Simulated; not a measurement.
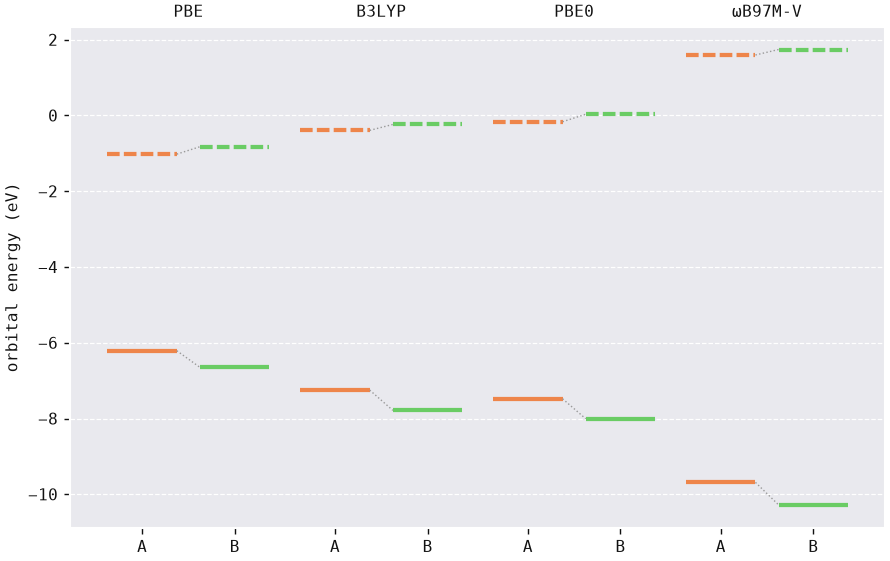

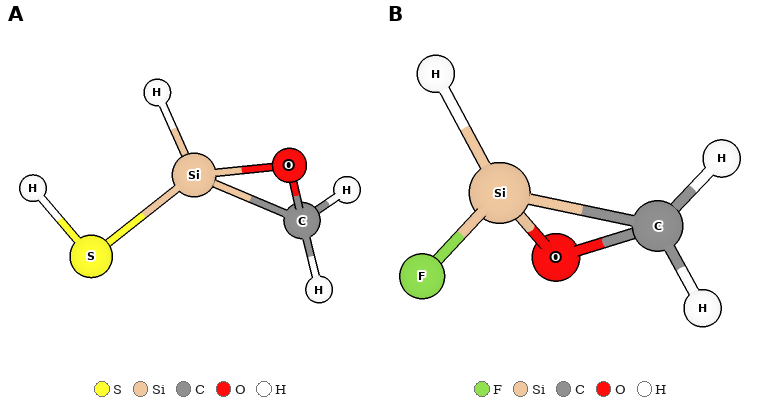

One change: A, CH₄OSSi (SMILES S[Si@@H]1CO1), becomes B, CH₃FOSi (SMILES F[Si@H]1CO1). SH on Si is replaced by F. HOMO (solid) and LUMO (dashed) computed in def2-TZVPP at PBE0-D4/def2-TZVP geometries, both minima by their frequencies, gas phase. Empty levels above zero depend strongly on the basis.

Question: What does the change do to HOMO and LUMO?

Answer: PBE: the HOMO falls by 0.44 eV, the LUMO rises by 0.20 eV, and the separation goes from 5.19 to 5.83 eV. B3LYP: the HOMO falls by 0.54 eV, the LUMO rises by 0.16 eV, and the separation goes from 6.86 to 7.55 eV. PBE0: the HOMO falls by 0.53 eV, the LUMO rises by 0.20 eV, and the separation goes from 7.31 to 8.04 eV. ωB97M-V: the HOMO falls by 0.59 eV, the LUMO rises by 0.14 eV, and the separation goes from 11.28 to 12.02 eV.

Question: Do the functionals agree on the effect?

Answer: They agree on the direction for both levels; the HOMO shift lies between −0.59 and −0.44 eV and the LUMO shift between 0.14 and 0.20 eV, while the separations themselves differ by up to 6.2 eV between functionals.
